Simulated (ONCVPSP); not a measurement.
Pseudopotential generation, with input and output: Pr

System: praseodymium (Pr, Z = 59), core [Kr], reference valence 4d10 4f2 5s2 5p6 5d1 6s2, valence charge 23.
Method: ONCV potential, LDA (Perdew-Wang 92), scalar-relativistic, made with ONCVPSP 4.0.1.

The input:
```
# ATOM AND REFERENCE CONFIGURATION
# atsym  z   nc   nv     iexc    psfile
  Pr 59.00    8    6  -001012      upf
#
#   n    l    f
    1    0    2.00
    2    0    2.00
    2    1    6.00
    3    0    2.00
    3    1    6.00
    3    2   10.00
    4    0    2.00
    4    1    6.00
    4    2   10.00
    4    3    2.00
    5    0    2.00
    5    1    6.00
    5    2    1.00
    6    0    2.00
#
# PSEUDOPOTENTIAL AND OPTIMIZATION
# lmax
    3
#
#   l,   rc,      ep,       ncon, nbas, qcut
    0    2.75    0.00    3    6    4.50
    1    2.35    0.00    4    7    6.60
    2    1.40    0.00    3    7   10.20
    3    1.15    0.00    5   10   12.70
#
# LOCAL POTENTIAL
# lloc, lpopt,  rc(5),   dvloc0
    3    5    1.15    0.00
#
# VANDERBILT-KLEINMAN-BYLANDER PROJECTORs
# l, nproj, debl
    0    2    2.60
    1    1    3.10
    2    2    4.00
    3    0    1.40
#
# MODEL CORE CHARGE
# icmod, fcfact, rcfact
    3    4.50    1.75
#
# LOG DERIVATIVE ANALYSIS
# epsh1, epsh2, depsh
   -6.00    5.00    0.04
#
# OUTPUT GRID
# rlmax, drl
    6.00    0.01
#
# TEST CONFIGURATIONS
# ncnf
    4
# nvcnf
#   n    l    f
    6
    4    2   10.00
    4    3    3.00
    5    0    2.00
    5    1    6.00
    5    2    0.00
    6    0    2.00
#
    6
    4    2   10.00
    4    3    3.00
    5    0    2.00
    5    1    6.00
    5    2    0.00
    6    0    1.00
#
    6
    4    2   10.00
    4    3    3.00
    5    0    2.00
    5    1    6.00
    5    2    0.00
    6    0    0.00
#
    6
    4    2    9.00
    4    3    3.00
    5    0    2.00
    5    1    6.00
    5    2    0.00
    6    0    2.00
#
```

Command:
```bash
oncvpsp.x < Pr.dat > Pr.out
```

Log (extracts):
```
ONCVPSP  (Optimized Norm-Conservinng Vanderbilt PSeudopotential)
scalar-relativistic version 4.0.1

#   n    l    f        energy (Ha)
    1    0    2.00    -1.5354283E+03
    2    0    2.00    -2.4725384E+02
    2    1    6.00    -2.2136319E+02
    3    0    2.00    -5.3544607E+01
    3    1    6.00    -4.5344207E+01
    3    2   10.00    -3.3800685E+01
    4    0    2.00    -1.0825758E+01
    4    1    6.00    -8.1386435E+00
    4    2   10.00    -4.2925755E+00
    4    3    2.00    -2.3671494E-01
    5    0    2.00    -1.5546034E+00
    5    1    6.00    -8.8391078E-01
    5    2    1.00    -1.1496785E-01
    6    0    2.00    -1.4499845E-01

Reference configufation results
  iterations    27
  all-electron total energy (Ha)   -9.23056029D+03

Begin loop to  construct optimized pseudo wave functions
and semi-local pseudopoentials for all angular momenta

Calculating optimized projector #   1

 for l=   0

    Fraction of norm inside rc  0.984250
    Optimizing pswf for qcut=   4.51 a_B^-1,  ecut=  10.15 Ha
    Residual kinetic energy error=  1.07D-06 Ha

    Energy error per electron        Cutoff
         Ha          eV             Ha
         0.01000     0.27211        2.29
         0.00100     0.02721        4.98
         0.00010     0.00272        7.15
         0.00001     0.00027        8.71

Calculating optimized projector #   2

 for l=   0

    Fraction of norm inside rc  0.130297
    Optimizing pswf for qcut=   4.51 a_B^-1,  ecut=  10.15 Ha
    Residual kinetic energy error=  1.54D-06 Ha

    Energy error per electron        Cutoff
         Ha          eV             Ha
         0.01000     0.27211        1.94
         0.00100     0.02721        5.17
         0.00010     0.00272        7.54
         0.00001     0.00027        9.03

Calculating optimized projector #   1

 for l=   1

    Fraction of norm inside rc  0.861637
    Optimizing pswf for qcut=   6.59 a_B^-1,  ecut=  21.74 Ha
    Residual kinetic energy error=  7.11D-08 Ha

    Energy error per electron        Cutoff
         Ha          eV             Ha
         0.01000     0.27211        4.47
         0.00100     0.02721       11.53
         0.00010     0.00272       14.72
         0.00001     0.00027       17.04

Calculating optimized projector #   1

 for l=   2

    Fraction of norm inside rc  0.979793
    Optimizing pswf for qcut=  10.20 a_B^-1,  ecut=  52.03 Ha
    Residual kinetic energy error=  3.88D-05 Ha

    Energy error per electron        Cutoff
         Ha          eV             Ha
         0.01000     0.27211       39.26
         0.00100     0.02721       45.15
         0.00010     0.00272       49.65
         0.00001     0.00027      108.06

Calculating optimized projector #   2

 for l=   2

    Fraction of norm inside rc  0.067206
    Optimizing pswf for qcut=  10.20 a_B^-1,  ecut=  52.03 Ha
    Residual kinetic energy error=  3.94D-05 Ha

    Energy error per electron        Cutoff
         Ha          eV             Ha
         0.01000     0.27211       35.37
         0.00100     0.02721       43.27
         0.00010     0.00272       49.49
         0.00001     0.00027       87.08

Calculating optimized projector #   1

 for l=   3

    Fraction of norm inside rc  0.673659
    Optimizing pswf for qcut=  12.68 a_B^-1,  ecut=  80.42 Ha
    Residual kinetic energy error=  1.94D-03 Ha

    Energy error per electron        Cutoff
         Ha          eV             Ha
         0.01000     0.27211       71.67
         0.00100     0.02721      106.06
         0.00010     0.00272      301.43
         0.00001     0.00027      335.07

Construct Vanderbilt / Kleinmman-Bylander projectors

B matrix Hermiticity error, ll=   0
   1   2    1.0233E-04

  Orthonormal projector coefficients  2.2629E+01  8.3552E-01

B matrix Hermiticity error, ll=   2
   1   2    6.8845E-04

  Orthonormal projector coefficients  1.1178E+01 -5.0811E+00

Model core correction analysis
  based on d2Exc/dn_idn_j

d2excae - all-electron derivatives

   -2.951032D-02   -2.057740D-02   -7.523501D-03   -4.979874D-03
   -1.390944D-03   -6.730215D-04
   -2.057747D-02   -1.829944D-02   -1.318100D-02   -1.040807D-02
   -4.244206D-03   -1.538153D-03
   -7.523426D-03   -1.318074D-02   -2.340879D-02   -2.084610D-02
   -9.038298D-03   -1.973282D-03
   -4.979848D-03   -1.040786D-02   -2.084612D-02   -2.083471D-02
   -1.203869D-02   -3.245802D-03
   -1.390949D-03   -4.244057D-03   -9.038283D-03   -1.203853D-02
   -1.613688D-02   -1.313955D-02
   -6.730258D-04   -1.538011D-03   -1.973236D-03   -3.245492D-03
   -1.313599D-02   -2.138184D-02

d2excps - pseudofunction derivatives with no core correction

   -4.448008D-02   -3.240564D-02   -1.692196D-02   -7.237873D-03
   -2.093159D-03   -1.465377D-03
   -3.240602D-02   -2.634642D-02   -1.805076D-02   -1.215625D-02
   -4.900890D-03   -1.903728D-03
   -1.692218D-02   -1.805070D-02   -2.043394D-02   -1.870177D-02
   -8.277590D-03   -1.872711D-03
   -7.237920D-03   -1.215605D-02   -1.870157D-02   -2.134526D-02
   -1.216045D-02   -3.089381D-03
   -2.093199D-03   -4.900754D-03   -8.277482D-03   -1.216031D-02
   -1.631016D-02   -1.311675D-02
   -1.465410D-03   -1.903594D-03   -1.872660D-03   -3.089067D-03
   -1.311320D-02   -2.137647D-02

rms 2nd derivative error    4.807531E-03

rmatch, rhocmatch    0.5970   51.5717

Teter function model core charge with specified parameters

d2excps - pseudofunction derivatives with core correction

   -2.581338D-02   -1.931582D-02   -1.075808D-02   -5.309017D-03
   -1.305470D-03   -8.830909D-04
   -1.931586D-02   -1.695522D-02   -1.351569D-02   -1.051799D-02
   -4.319426D-03   -1.489872D-03
   -1.075807D-02   -1.351557D-02   -1.719870D-02   -1.742213D-02
   -7.955445D-03   -1.588983D-03
   -5.308988D-03   -1.051776D-02   -1.742191D-02   -2.055833D-02
   -1.203913D-02   -2.994776D-03
   -1.305472D-03   -4.319275D-03   -7.955326D-03   -1.203899D-02
   -1.625142D-02   -1.308832D-02
   -8.830955D-04   -1.489726D-03   -1.588913D-03   -2.994460D-03
   -1.308477D-02   -2.135030D-02

rms 2nd derivative error    1.708176E-03

Pseudoatom total energy -231.163680

Diagnostic tests using Vanderbilt-Kleinman-Bylander pseudopotentials
  1 or more projectors used as specified by nproj input data

   l    rcore       rmatch      e in        delta e   norm test  slope test

   0   2.7607881   2.8446116  -1.5546034   0.0000010   1.0001091   1.0000987
   0   2.7607881   2.8446116  -0.1449984   0.0000026   1.0000286   0.9999897

   1   2.3631189   2.4348684  -0.8839108  -0.0000012   0.9999974   1.0000021

   2   1.4043044   1.4469421  -4.2925755  -0.0000465   1.0003168   1.0003127
   2   1.4043044   1.4469421  -0.1149679   0.0000099   1.0000416   1.0001096

   3   1.1527308   1.1877302  -0.2367149   0.0000275   1.0000125   0.9999511

 Testing for bound ghosts
   n   l    E NL Schr. Eq   E Basis Diag.   E Cutoff

       0                      -17.405226     17.03  WARNING - GHOST(-)
   1   0       -1.554602       -1.535152     17.03
   2   0       -0.144996       -0.135680     17.03

       1                       -9.261537     27.87  WARNING - GHOST(-)
   2   1       -0.883912       -0.880673     27.87

   3   2       -4.292622       -4.291310    132.49
   4   2       -0.114958       -0.025182    132.49

 Testing for highly-localized positive-energy ghosts
       l    <radius>/rc     E Basis Diag.   E Cutoff

       0        0.516882        1.158407     17.03  WARNING - GHOST(+)

Test configuration 0

   n   l     f        eae           eps        diff
   1   0  2.0000-1535.42829147
   2   0  2.0000 -247.25383926
   2   1  6.0000 -221.36318515
   3   0  2.0000  -53.54460727
   3   1  6.0000  -45.34420693
   3   2 10.0000  -33.80068465
   4   0  2.0000  -10.82575815
   4   1  6.0000   -8.13864349
   4   2 10.0000   -4.29257552   -4.29262203   -4.65D-05
   4   3  2.0000   -0.23671494   -0.23668741    2.75D-05
   5   0  2.0000   -1.55460340   -1.55460240    1.00D-06
   5   1  6.0000   -0.88391078   -0.88391202   -1.24D-06
   5   2  1.0000   -0.11496785   -0.11495799    9.86D-06
   6   0  2.0000   -0.14499845   -0.14499581    2.64D-06

    Total energies and differences
      AE_ref= -9.23056029D+03  AE_tst= -9.23056029D+03  dif=  0.00D+00
      PS_ref= -2.31163680D+02  PS_tst= -2.31163680D+02  dif= -2.56D-13
      PSP excitation error=  2.56D-13

Test configuration 1

psatom: WARNING lschvkbb convergence error n,l,iter=   4   3   1
ea(ii),et,emin,emax -5.266951E-02 -5.793646E-02 -5.793646E-02 -5.793646E-02
run_config: WARNING for fully non-local PS atom, stg. 2
 WARNING no output for configuration 2

Test configuration 2

   n   l     f        eae           eps        diff
   1   0  2.0000-1535.42708737
   2   0  2.0000 -247.23105608
   2   1  6.0000 -221.34394281
   3   0  2.0000  -53.48614099
   3   1  6.0000  -45.28657699
   3   2 10.0000  -33.74659816
   4   0  2.0000  -10.78717038
   4   1  6.0000   -8.10647092
   4   2 10.0000   -4.27246461   -4.28430260   -1.18D-02
   4   3  3.0000   -0.26807885   -0.27439270   -6.31D-03
   5   0  2.0000   -1.65643752   -1.64014423    1.63D-02
   5   1  6.0000   -1.00901646   -1.01077771   -1.76D-03
   6   0  1.0000   -0.30609210   -0.30490508    1.19D-03

    Total energies and differences
      AE_ref= -9.23056029D+03  AE_tst= -9.23038767D+03  dif=  1.73D-01
      PS_ref= -2.31163680D+02  PS_tst= -2.30993925D+02  dif=  1.70D-01
      PSP excitation error=  2.86D-03

Test configuration 3

   n   l     f        eae           eps        diff
   1   0  2.0000-1535.68130378
   2   0  2.0000 -247.48362137
   2   1  6.0000 -221.59669131
   3   0  2.0000  -53.73669913
   3   1  6.0000  -45.53717460
   3   2 10.0000  -33.99738764
   4   0  2.0000  -11.03823393
   4   1  6.0000   -8.35777021
   4   2 10.0000   -4.52416598   -4.53811267   -1.39D-02
   4   3  3.0000   -0.51889856   -0.52639721   -7.50D-03
   5   0  2.0000   -1.91043441   -1.89374564    1.67D-02
   5   1  6.0000   -1.26068732   -1.26206070   -1.37D-03

    Total energies and differences
      AE_ref= -9.23056029D+03  AE_tst= -9.22998994D+03  dif=  5.70D-01
      PS_ref= -2.31163680D+02  PS_tst= -2.30597655D+02  dif=  5.66D-01
      PSP excitation error=  4.33D-03

Test configuration 4

   n   l     f        eae           eps        diff
   1   0  2.0000-1535.99738482
   2   0  2.0000 -247.81148306
   2   1  6.0000 -221.92627863
   3   0  2.0000  -54.00231551
   3   1  6.0000  -45.80364716
   3   2 10.0000  -34.27373627
   4   0  2.0000  -11.22811626
   4   1  6.0000   -8.53656044
   4   2  9.0000   -4.68325969   -4.66223314    2.10D-02
   4   3  3.0000   -0.59676663   -0.58766733    9.10D-03
   5   0  2.0000   -1.87666561   -1.88240560   -5.74D-03
   5   1  6.0000   -1.19335220   -1.19034194    3.01D-03
   6   0  2.0000   -0.35939351   -0.35978185   -3.88D-04

    Total energies and differences
      AE_ref= -9.23056029D+03  AE_tst= -9.22625182D+03  dif=  4.31D+00
      PS_ref= -2.31163680D+02  PS_tst= -2.26856763D+02  dif=  4.31D+00
      PSP excitation error=  1.55D-03
```

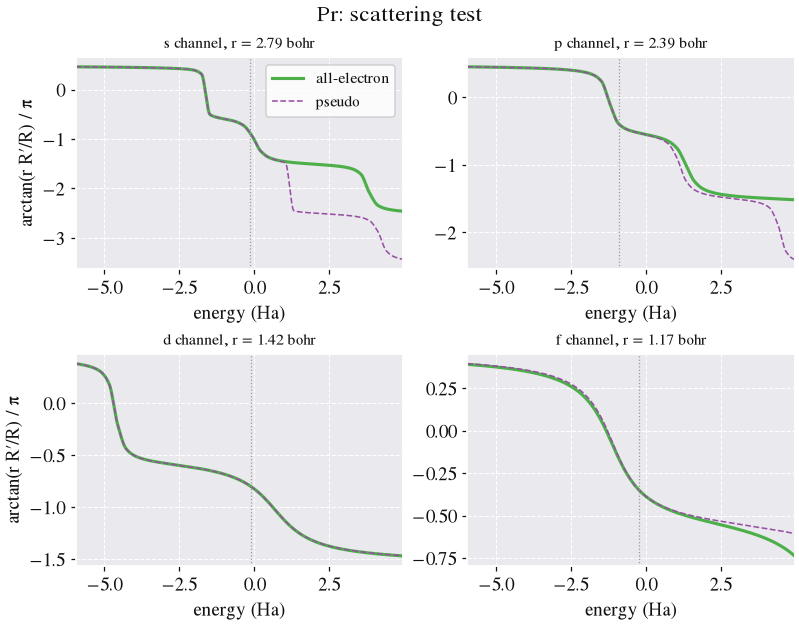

Unwrapped phase arctan(r R′/R) in units of π against energy, all-electron (solid) and pseudo (dashed); the pseudo phase is matched to the all-electron one at the reference energy. Here R(r) is the radial function. A near-vertical step is a level narrower than the spacing of the points behind the curves. The dotted line marks the reference energy of the channel.

- Range over which the phases agree within 0.05 rad: s: up to about 1.0 Ha; p: up to about 0.5 Ha; d: over the whole range drawn; f: between about -1.3 and 2.1 Ha.
- Ghost states: Going away from the reference energies, the phases part by more than π/2 in: s at about 1.2 Ha (above its reference energy, pseudo phase lower, at the flagged ghost); p at about 4.5 Ha (above its reference energy, pseudo phase lower). Such a step is either a state that only one of the two atoms has or an ordinary level shifted in energy. The separate test gives: GHOST(-) flagged for s at -473.6 eV, p at -252.0 eV; GHOST(+) flagged for s at 31.5 eV. The bound ghosts lie below the range of the plot.

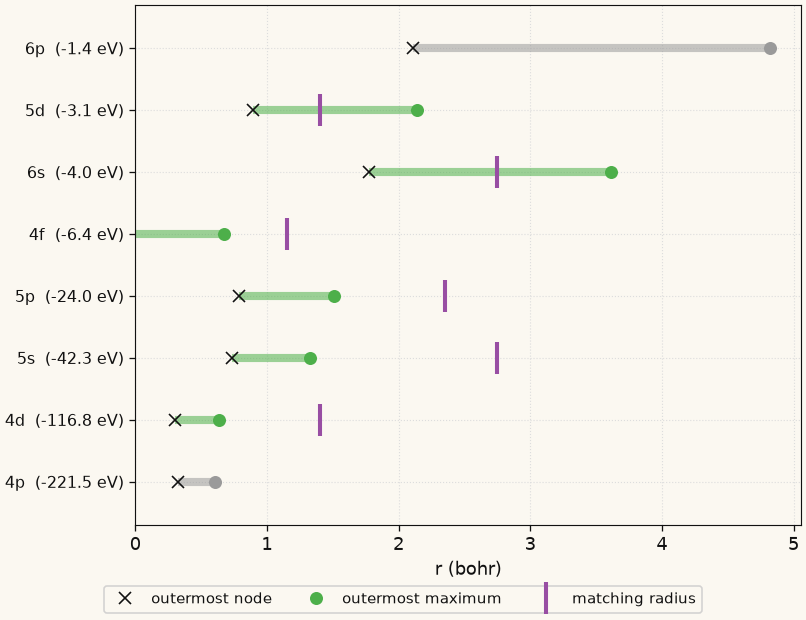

Outer shells of the all-electron reference atom: each bar runs from the outermost node (or the nucleus) to the outermost maximum of u(r); the tick is the radius chosen for the pseudo-wave. Shells without a tick have no pseudo-wave of their own. Levels, nodes and maxima are from ld1.x, scalar-relativistic.

- Radii against the shells: 4d: 1.40 bohr, outside the maximum; 5s: 2.75 bohr, outside the maximum; 5p: 2.35 bohr, outside the maximum; 4f: 1.15 bohr, outside the maximum; 6s: 2.75 bohr, between node and maximum; 5d: 1.40 bohr, between node and maximum.

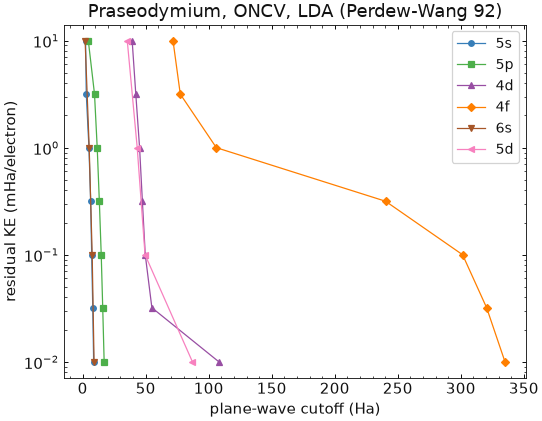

Residual kinetic energy of the pseudo-waves (the first of each channel, and further valence shells) beyond the plane-wave cutoff, as the generator prints it.

- Hardest wave at 1 mHa per electron: 4f, with rc = 1.15 bohr and qcut = 12.7 1/bohr. The optimisation minimises, but can't always remove, the kinetic energy above qcut²/2 = 80.6 Ha, and a larger rc would as a rule soften the wave at some cost in transferability.
- Cutoffs for the occupied states: 106 Ha for 1 mHa and 301 Ha for 0.1 mHa per electron. The first is set by 4f.
- Cutoffs for 1 mHa per electron: 4f: 106 Ha; 4d: 45 Ha; 5d: 43 Ha; 5p: 12 Ha; 6s: 5.2 Ha; 5s: 5.0 Ha. The potential isn't sound: its ghost test gives GHOST(-) flagged for s at -473.6 eV, p at -252.0 eV; GHOST(+) flagged for s at 31.5 eV.

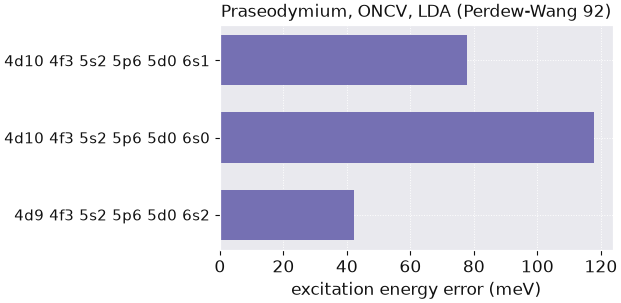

Errors, all-electron minus pseudo, of the energies of valence configurations relative to the unpolarised reference 4d10 4f2 5s2 5p6 5d1 6s2. Not all tests gave a result: 1 of 4 tests not solved.

- Worst configuration: 4d10 4f3 5s2 5p6 5d0 6s0 (charge +2): the error is +118 meV on an all-electron energy of +15.52 eV relative to the reference, or 0.76 %.
- Configurations within 10 meV and within 50 meV: 0 and 1 of 3.

Results in brief:

- outcome: generated, with a ghost state
- cutoffs needed: 106 Ha and 301 Ha (the cutoffs at which the residual kinetic energy of the hardest occupied pseudo-wave falls to 1 and 0.1 mHa per electron)
- ghost test: GHOST(-) flagged for s at -473.6 eV, p at -252.0 eV; GHOST(+) flagged for s at 31.5 eV
- configuration tests: 1 of 4 tests not solved
- rms error of d²Exc/dni dnj: 4.81 mHa without and 1.71 mHa with the model core
- largest excitation error among the tests solved: +118 meV (all-electron minus pseudo) for 4d10 4f3 5s2 5p6 5d0 6s0
- clearest signs, in the scattering phases, of states that the all-electron atom lacks: s near 1.2 Ha
- range over which the phases arctan(r R′/R) at the test radius agree within 0.05 rad (a looser test near the poles than one of phase shifts): s: up to about 1.0 Ha; p: up to about 0.5 Ha; d: over the whole range computed; f: between about -1.3 and 2.1 Ha
- hardware: 1 CPU thread, shared host
- wall time: 6 s

Remarks:

The potential has a bound ghost state, so it can't be used as it stands. The scattering phases part by more than π/2 and stay apart in p from about 4.5 Ha: a level there is either far displaced or one that only the pseudo-atom has. Warnings of the program, in the generation or the tests: psatom: WARNING lschvkbb convergence error n,l,iter= 4 3 1.
